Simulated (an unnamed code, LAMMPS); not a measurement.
# Glassy 32SiO2-46B2O3-11MgO-11CaO (mol %) (137 atoms): a short ab initio trajectory, part 2 of 3

Wanted: a short trajectory of glassy 32SiO2-46B2O3-11MgO-11CaO (mol %) (137 atoms) with its pair distributions.

unnamed code; Kohn-Sham DFT, PBE, PAW (set soft_2), plane waves.

The cell: 12 Si, 34 B, 4 Mg, 4 Ca and 83 O. The quench rate of 10 K/ps far exceeds what a furnace or splat quench reaches. The network of bonds at the start is that of the classical potential that made the cell. Only the Γ point is sampled, in a cell whose shortest periodic width is 12 Å.

So far. Step 3 (Single point at the start): Neighbours are counted within 1.83 Å (O-B), 2.12 Å (O-Si), 3.08 Å (O-Ca), 2.48 Å (O-Mg).

## (4) Dynamics started at 300 K

A Nosé–Hoover thermostat steers the temperature while disturbing the dynamics little. The time step is 1.0 fs.

Contents of input.yaml:

```yaml
crystal:
  lattice:
    - [11.55833, 0.0, 0.0]
    - [0.0, 11.55833, 0.0]
    - [0.0, 0.0, 11.55833]
  atoms:
    [... the 137 atom lines of step 3 ...]
kpoints:
  mp_grid: { grid: [1, 1, 1] }
hamiltonian:
  xc: pbe
scf:
  occupations: { method: gaussian, width: 0.05 }
output:
  forces: true
md:
  timestep: 1.0
  n_steps: 158
  ensemble: nvt_nose_hoover
  temperature: 300
  initial_velocities: maxwell_boltzmann
  seed: 7220
```

The run is started by

```
$ dft run input.yaml --threads 4 --pin off --max-ram 8192MiB --backend cpu --events-out ev --progress --plain --runs-dir out
```

Numbers of over 12 decimals in the logs are rounded to 6 here.

The program printed:

```text
Warning: md: disabling space-group detection — thermal motion breaks the input geometry's symmetry, so no spatial operation reduces the k-mesh or symmetrises the density; time reversal is kept, so that k and −k are solved as one point where they differ and the mesh holds both, and exact exchange and, on two spinor components, a DFT+U term hold to it where the run has them: [...]
[...]
Crystal: 137 atoms, lattice volume = 1544.135 Å³
Basis set: ecut = 420 eV, 30215 PW (Γ), exchange–correlation on 160×160×160 points (8 copies of the dense FFT grid, shifted against one another)
Bands: 501, of which v1, the nominal top of the filled ones, is band 364 counted from 1 (363 counted from 0)
Symmetry: 1 space group operations
k-points: 1
[...]
SCF iter   1: F=—  HF=-75111.616120 eV  |F-HF|=—  |Δ(HF+E_count)|=         —  Δρ=3.87e-3  dr2=3.17e-1  ethr=1.77e-3  ⟨swp⟩=7.0  Hψ=2472  notcnv=0  defer=84
[...]
SCF iter  10: F=-75111.568766 eV  HF=-75111.568766 eV  |F-HF|=5.19e-8  |Δ(HF+E_count)|=   1.39e-7  Δρ=2.68e-6  dr2=9.16e-8  ethr=1.37e-11  ⟨swp⟩=4.0  Hψ=1569  notcnv=0
SCF 1 converged in 10 iterations: F = -75111.568766 eV  dr2 = 9.16e-8
[...]
md step     0: t =     0.00 fs  T =   300.0 K  F+E_penalty+E_count = -75111.56876594 eV  E_kin = 5.273808 eV  conserved = -75106.29495799 eV  (10 SCF iters)
[... from here on, the SCF cycles and remarks between the steps are left out ...]
md step     1: t =     1.00 fs  T =   313.4 K  F+E_penalty+E_count = -75111.80652560 eV  E_kin = 5.509226 eV  conserved = -75106.29729327 eV  (9 SCF iters)
md step     2: t =     2.00 fs  T =   336.6 K  F+E_penalty+E_count = -75112.21866420 eV  E_kin = 5.917432 eV  conserved = -75106.30116284 eV  (9 SCF iters)
md step     3: t =     3.00 fs  T =   366.2 K  F+E_penalty+E_count = -75112.74372301 eV  E_kin = 6.437414 eV  conserved = -75106.30601682 eV  (9 SCF iters)
md step     4: t =     4.00 fs  T =   397.8 K  F+E_penalty+E_count = -75113.30499502 eV  E_kin = 6.993004 eV  conserved = -75106.31115647 eV  (9 SCF iters)
md step     5: t =     5.00 fs  T =   426.9 K  F+E_penalty+E_count = -75113.82199538 eV  E_kin = 7.504341 eV  conserved = -75106.31576326 eV  (5 SCF iters)
md step     6: t =     6.00 fs  T =   449.5 K  F+E_penalty+E_count = -75114.22379637 eV  E_kin = 7.901194 eV  conserved = -75106.31893993 eV  (4 SCF iters)
md step     7: t =     7.00 fs  T =   462.9 K  F+E_penalty+E_count = -75114.46323747 eV  E_kin = 8.137081 eV  conserved = -75106.31985823 eV  (4 SCF iters)
md step     8: t =     8.00 fs  T =   466.5 K  F+E_penalty+E_count = -75114.52946404 eV  E_kin = 8.201521 eV  conserved = -75106.31807855 eV  (4 SCF iters)
md step     9: t =     9.00 fs  T =   462.2 K  F+E_penalty+E_count = -75114.45379026 eV  E_kin = 8.125492 eV  conserved = -75106.31396902 eV  (4 SCF iters)
md step    10: t =    10.00 fs  T =   453.6 K  F+E_penalty+E_count = -75114.30292163 eV  E_kin = 7.974431 eV  conserved = -75106.30888685 eV  (9 SCF iters)
md step    11: t =    11.00 fs  T =   445.3 K  F+E_penalty+E_count = -75114.15762587 eV  E_kin = 7.827317 eV  conserved = -75106.30471424 eV  (4 SCF iters)
md step    12: t =    12.00 fs  T =   440.8 K  F+E_penalty+E_count = -75114.08406167 eV  E_kin = 7.748912 eV  conserved = -75106.30288642 eV  (4 SCF iters)
md step    13: t =    13.00 fs  T =   441.9 K  F+E_penalty+E_count = -75114.11188920 eV  E_kin = 7.768572 eV  conserved = -75106.30367056 eV  (4 SCF iters)
md step    14: t =    14.00 fs  T =   448.0 K  F+E_penalty+E_count = -75114.22962680 eV  E_kin = 7.875516 eV  conserved = -75106.30626820 eV  (4 SCF iters)
md step    15: t =    15.00 fs  T =   456.8 K  F+E_penalty+E_count = -75114.39633378 eV  E_kin = 8.029923 eV  conserved = -75106.30944031 eV  (4 SCF iters)
md step    16: t =    16.00 fs  T =   465.4 K  F+E_penalty+E_count = -75114.56072753 eV  E_kin = 8.181525 eV  conserved = -75106.31207227 eV  (4 SCF iters)
md step    17: t =    17.00 fs  T =   471.4 K  F+E_penalty+E_count = -75114.67894264 eV  E_kin = 8.287101 eV  conserved = -75106.31347642 eV  (4 SCF iters)
md step    18: t =    18.00 fs  T =   473.4 K  F+E_penalty+E_count = -75114.72589567 eV  E_kin = 8.321769 eV  conserved = -75106.31347501 eV  (4 SCF iters)
md step    19: t =    19.00 fs  T =   471.2 K  F+E_penalty+E_count = -75114.69875962 eV  E_kin = 8.282561 eV  conserved = -75106.31230133 eV  (4 SCF iters)
md step    20: t =    20.00 fs  T =   465.6 K  F+E_penalty+E_count = -75114.61385668 eV  E_kin = 8.185490 eV  conserved = -75106.31038845 eV  (9 SCF iters)
md step    21: t =    21.00 fs  T =   458.4 K  F+E_penalty+E_count = -75114.50004486 eV  E_kin = 8.059100 eV  conserved = -75106.30817686 eV  (4 SCF iters)
md step    22: t =    22.00 fs  T =   451.5 K  F+E_penalty+E_count = -75114.39167393 eV  E_kin = 7.937480 eV  conserved = -75106.30601656 eV  (4 SCF iters)
md step    23: t =    23.00 fs  T =   446.8 K  F+E_penalty+E_count = -75114.32270141 eV  E_kin = 7.854335 eV  conserved = -75106.30418149 eV  (4 SCF iters)
[...]
md step   151: t =   151.00 fs  T =   425.1 K  F+E_penalty+E_count = -75117.67800497 eV  E_kin = 7.472142 eV  conserved = -75106.31823611 eV  (4 SCF iters)
md step   152: t =   152.00 fs  T =   425.2 K  F+E_penalty+E_count = -75117.71066150 eV  E_kin = 7.474562 eV  conserved = -75106.31769890 eV  (4 SCF iters)
md step   153: t =   153.00 fs  T =   426.1 K  F+E_penalty+E_count = -75117.75756552 eV  E_kin = 7.490842 eV  conserved = -75106.31751258 eV  (4 SCF iters)
md step   154: t =   154.00 fs  T =   428.0 K  F+E_penalty+E_count = -75117.82246320 eV  E_kin = 7.524552 eV  conserved = -75106.31778513 eV  (4 SCF iters)
md step   155: t =   155.00 fs  T =   430.7 K  F+E_penalty+E_count = -75117.90185714 eV  E_kin = 7.572150 eV  conserved = -75106.31848483 eV  (4 SCF iters)
md step   156: t =   156.00 fs  T =   433.7 K  F+E_penalty+E_count = -75117.98551901 eV  E_kin = 7.623500 eV  conserved = -75106.31946974 eV  (4 SCF iters)
md step   157: t =   157.00 fs  T =   436.0 K  F+E_penalty+E_count = -75118.05874537 eV  E_kin = 7.664135 eV  conserved = -75106.32050318 eV  (4 SCF iters)
md step   158: t =   158.00 fs  T =   436.8 K  F+E_penalty+E_count = -75118.10605012 eV  E_kin = 7.678914 eV  conserved = -75106.32130365 eV  (9 SCF iters)
SCF converged after 9 iterations
Free energy (F): -75118.106050 eV
[...]
Internal energy: -75118.106050 eV  (E = F + TS)
E sigma→0 (E₀):  -75118.106050 eV
Fermi energy:    6.210741 eV
[...]
--- Forces (eV/Å), atoms counted from 1 ---
  atom   1  Si     1.17346562     0.36418703     0.16590203
  atom   2  Si     3.06567408     0.40604940     1.05585497
  atom   3  Si    -0.60411769     0.41770928     0.98407010
  atom   4  Si     1.24305860    -0.42464182    -0.31407893
  atom   5  Si     0.53646847     0.21358549    -0.53412329
  atom   6  Si     0.04122046     0.70896320    -1.15274389
  atom   7  Si     0.67017161     1.60381781     1.20054751
  atom   8  Si    -1.39688298    -0.61380916    -1.19892876
  atom   9  Si    -1.60636350    -0.14674212    -2.20321352
  atom  10  Si     0.92747763    -1.06149102     0.02386699
  atom  11  Si     1.29490141    -0.00147351     0.77496014
  atom  12  Si     0.57631585    -0.41598103    -1.90519741
  atom  13  B      2.21301424    -0.61751304    -1.12913112
  atom  14  B      0.32596401     0.43357039    -0.04244519
[...]
atom 136  O     -1.03088905     0.31091833     0.07687705
  atom 137  O     -0.23770243    -0.68526353     0.39988735
  max |Σ_I F_I| component: 2.85e-5 eV/Å
--- MD trajectory: 158 steps, t = 0.0 → 158.0 fs ---
  final state: T = 436.8 K   F+E_penalty+E_count = -75118.10605012 eV   E_kin = 7.678914 eV
  conserved energy: peak-to-peak 2.714e-2 eV (1.981e-4 eV/atom) over 158.0 fs
```

It took 28 min on 4 threads of Arm Neoverse V2, shared host; peak memory 2.5 GiB; 1.8 h of CPU time.

The program notes that it switched symmetry off.

The trajectory, sampled:

```csv
time (fs),T (K),potential (meV/atom),conserved (meV/atom)
0.0,300,0.0,0.00
11.0,445,-18.9,-0.07
21.0,458,-21.4,-0.10
32.0,529,-32.2,-0.15
42.0,534,-35.3,-0.15
53.0,511,-35.6,-0.18
63.0,480,-34.0,-0.19
74.0,458,-33.2,-0.17
84.0,479,-37.6,-0.19
95.0,417,-31.6,-0.13
105.0,440,-36.3,-0.13
116.0,452,-40.3,-0.15
126.0,421,-38.4,-0.16
137.0,443,-43.7,-0.16
147.0,424,-43.5,-0.17
158.0,437,-47.7,-0.19
```

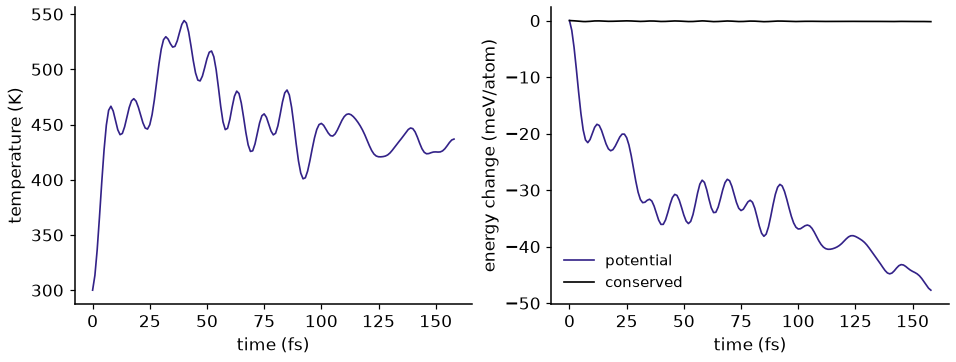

Temperature and energies against time.

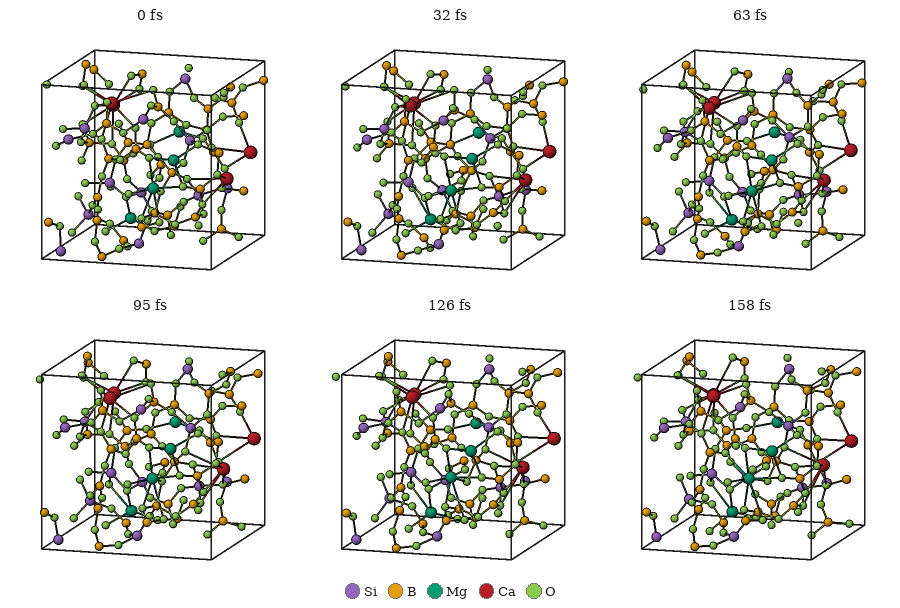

6 frames of the run. Bonds to atoms that aren't drawn are left out.

Mean square displacement from the first frame to the last: Si 0.13 Å², B 0.17 Å², Mg 0.12 Å², Ca 0.10 Å², O 0.25 Å².

Mean square displacement against time lag:

```csv
time lag (fs),B (Å²),Ca (Å²),Mg (Å²),O (Å²),Si (Å²)
10,0.00853,0.00267,0.00370,0.00649,0.00351
20,0.0198,0.0103,0.0135,0.0210,0.0108
30,0.0278,0.0216,0.0263,0.0386,0.0177
40,0.0344,0.0349,0.0385,0.0574,0.0244
50,0.0425,0.0488,0.0483,0.0763,0.0315
60,0.0554,0.0623,0.0550,0.0948,0.0385
70,0.0680,0.0748,0.0584,0.113,0.0452
```

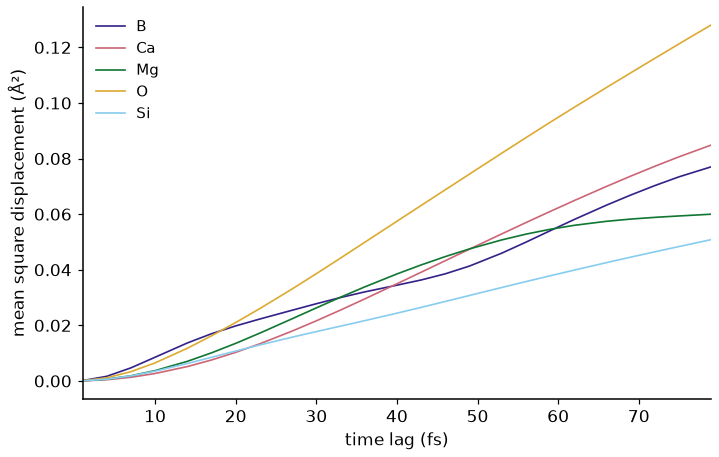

Mean square displacement against time lag.

Over the second half of 158 fs the temperature averages 438 K with swings of 16 K r.m.s. The conserved energy stays within 0.20 meV/atom, peak to peak. From first frame to last O has the largest mean square displacement, 0.25 Å² at the end; the farthest move is 1.02 Å. The mean temperature of 438 K lies well off the 300 K of the input, so the thermostat hasn't yet brought the run to equilibrium. The run spans 0.16 ps, too short for its means to be equilibrium values.

## (5) Local order late in the run

The g(r) is a mean over the second half; what follows it is taken at the last frame.

Bonds before and after, by the cutoffs listed below:

```csv
pair,bonds before,bonds after,mean before (Å),mean after (Å),spread before (Å),spread after (Å)
O-B,109,108,1.418,1.403,0.044,0.066
O-Si,48,48,1.640,1.633,0.034,0.037
O-Mg,22,23,2.125,2.157,0.163,0.179
```

Density 2.46 g/cm³, 11.27 Å³ an atom.

Mean of 15 frames. g(r), total and by pair (bins of 0.2 Å):

```csv
r (Å),total,O-O,O-B,O-Si,O-Ca,O-Mg,B-B
1.20,0.08,0.00,0.26,0.00,0.00,0.00,0.00
1.40,3.25,0.00,10.81,0.00,0.00,0.00,0.00
1.60,1.38,0.00,0.90,10.46,0.00,0.00,0.00
1.80,0.09,0.00,0.03,0.65,0.00,0.50,0.00
2.00,0.17,0.00,0.02,0.00,0.03,4.74,0.00
2.20,0.32,0.36,0.03,0.00,1.79,2.93,0.20
2.40,1.41,3.24,0.05,0.00,3.29,1.03,0.68
2.60,0.92,1.62,0.12,0.04,1.43,0.20,2.68
2.80,0.95,1.19,0.34,0.15,1.22,0.06,0.88
3.00,0.86,0.79,0.74,0.37,0.83,0.55,0.30
3.20,0.92,0.85,1.10,0.83,0.67,1.04,0.45
3.40,1.06,0.74,1.48,1.24,0.83,1.19,0.74
3.60,1.14,0.70,1.75,1.71,0.82,1.04,0.69
3.80,1.21,0.77,1.68,1.88,0.94,1.23,1.08
4.00,1.10,0.96,1.23,1.39,0.99,1.25,1.20
4.20,0.93,0.94,0.76,0.77,1.11,1.57,1.06
4.40,0.99,1.12,0.68,0.81,1.54,1.18,1.17
4.60,1.10,1.35,0.80,0.82,1.46,1.21,1.27
4.80,0.99,1.25,0.81,0.72,0.94,0.63,1.29
5.00,1.00,1.12,0.93,0.96,0.54,0.87,1.12
5.20,0.97,0.96,1.00,1.02,0.84,0.79,0.92
5.40,0.93,0.87,1.06,0.97,0.82,0.78,0.74
5.60,0.97,0.85,1.14,1.07,0.97,0.67,0.87
```

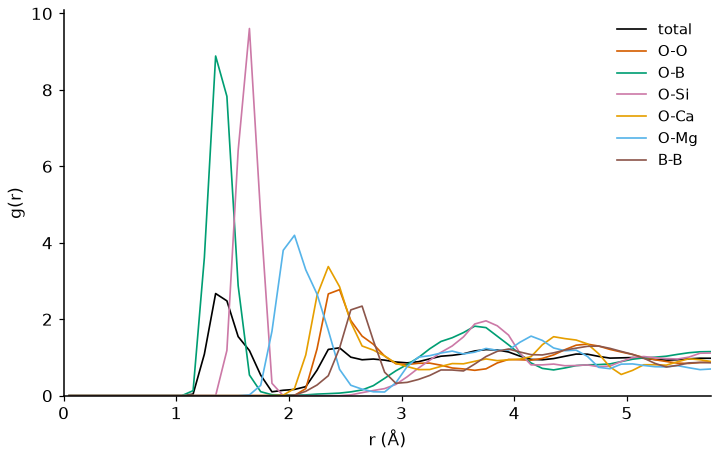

Pair distribution functions, lightly smoothed.

Bonds by pair of elements; cutoffs follow the first minimum of g(r), held within bounds set by covalent radii, and pairs that aren't listed don't count as bonded:

```csv
pair A-B,cutoff (Å),bonds,mean length (Å),spread (Å),shortest (Å),B about A,A about B
O-B,1.83,108,1.40,0.066,1.30,1.30,3.18
O-Si,2.12,48,1.63,0.037,1.55,0.578,4
O-Ca,2.83,24,2.44,0.166,2.16,0.289,6
O-Mg,2.75,23,2.16,0.179,1.85,0.277,5.75
```

The cutoff for O-Ca falls short of the minimum of g(r), so counts run low and odd coordinations can be artefacts.

How many atoms have how many bonded neighbours:

```csv
element,mean,2,3,4,5,6,7
B,3.18,0,28,6,0,0,0
Ca,6,0,0,0,1,2,1
Mg,5.75,0,0,0,1,3,0
O,2.45,48,33,2,0,0,0
Si,4,0,0,12,0,0,0
```

Bond angles, per cent of each kind in bins of 5°:

```csv
angle (°),O-B-O,O-Si-O,O-Ca-O,O-Mg-O,B-O-Si
50–55,0.0,0.0,4.9,0.0,0.0
55–60,0.0,0.0,6.6,0.0,0.0
60–65,0.0,0.0,11.5,3.6,0.0
65–70,0.0,0.0,0.0,5.5,0.0
70–75,0.0,0.0,6.6,5.5,0.0
75–80,0.0,0.0,4.9,9.1,0.0
80–85,0.0,0.0,3.3,7.3,0.0
85–90,0.0,0.0,1.6,9.1,0.0
90–95,0.0,0.0,11.5,7.3,0.0
95–100,0.0,8.3,1.6,9.1,0.0
100–105,6.7,18.1,1.6,3.6,0.0
105–110,12.5,30.6,0.0,7.3,0.0
110–115,20.0,27.8,9.8,3.6,0.0
115–120,30.8,9.7,1.6,5.5,0.0
120–125,16.7,2.8,1.6,1.8,4.4
125–130,10.8,2.8,4.9,0.0,13.3
130–135,2.5,0.0,6.6,1.8,15.6
135–140,0.0,0.0,4.9,5.5,17.8
140–145,0.0,0.0,6.6,3.6,15.6
145–150,0.0,0.0,6.6,1.8,17.8
150–155,0.0,0.0,1.6,1.8,4.4
155–160,0.0,0.0,0.0,1.8,2.2
160–165,0.0,0.0,1.6,1.8,4.4
165–170,0.0,0.0,0.0,1.8,4.4
170–175,0.0,0.0,0.0,1.8,0.0
```

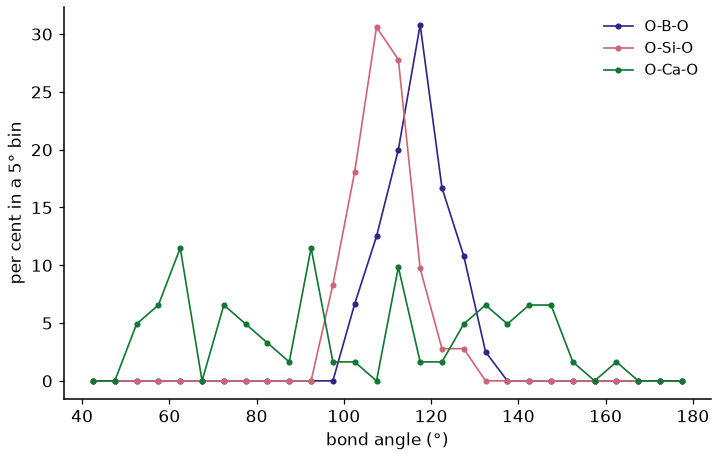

Distributions of the most common bond angles.

Bond angles (no mean is given where the spread exceeds 20°):

```csv
angle,count,mean (°),spread (°)
O-B-O,120,117,7.3
O-Si-O,72,109,6.8
O-Ca-O,61,-,-
O-Mg-O,55,-,-
B-O-Si,45,141,11.1
```

Oxygen atoms by the number of network formers (Si, P, Ge, B, Al, As, Ga) bound to them:

```csv
network formers bound to O,O atoms,per cent
0,0,0
1,10,12
2,73,88
```

Network units: each former by its oxygen neighbours and how many of them bridge to another former:

```csv
former,O neighbours,bridging O,atoms
Si,4,3,1
Si,4,4,11
B,3,2,8
B,3,3,20
B,4,3,1
B,4,4,5
```

Bond length by coordination (bonds to H left out):

```csv
element,coordination,atoms,mean bond length (Å)
B,3,28,1.38
B,4,6,1.48
Ca,5,1,2.43
Ca,6,2,2.44
Ca,7,1,2.46
Mg,5,1,2.10
Mg,6,3,2.17
O,2,48,1.48
O,3,33,1.82
O,4,2,2.00
```

Rings of the network by King's shortest-path rule, up to 12 atoms, one path for each pair of neighbours; H, halogens, alkali and alkaline-earth atoms are left out, and the last column divides by all other atoms, bonded or not:

```csv
ring size (atoms),rings,per network atom
10,3,0.023
12,9,0.07
```

For some of the pairs, g(r) has its first main peak near 2.4 Å (O-O), 1.4 Å (O-B), 1.6 Å (O-Si), 2.4 Å (O-Ca), 2.0 Å (O-Mg) and 2.6 Å (B-B). The O-B-O angle averages 117° with a spread of 7°. 88 % of the oxygens bridge two formers (Si and B) and 12 % are non-bridging. The commonest B unit has 3 oxygens, 3 of them shared with other formers (20 of 34 atoms). Rings of 12 atoms are the most common (75 % of those counted); sizes run from 10 to 12, where the search stops.

[end of part 2 of 3]

[Logs are printed without paths, hosts, clocks, repeated set-up lines and the standing remarks that a program may print on its own settings, such as how far it seeks lower states.]

[Hosts, paths, dates, database ids (printed as entryN), source tags and the programs' standing remarks are cut or masked in the printed files.]
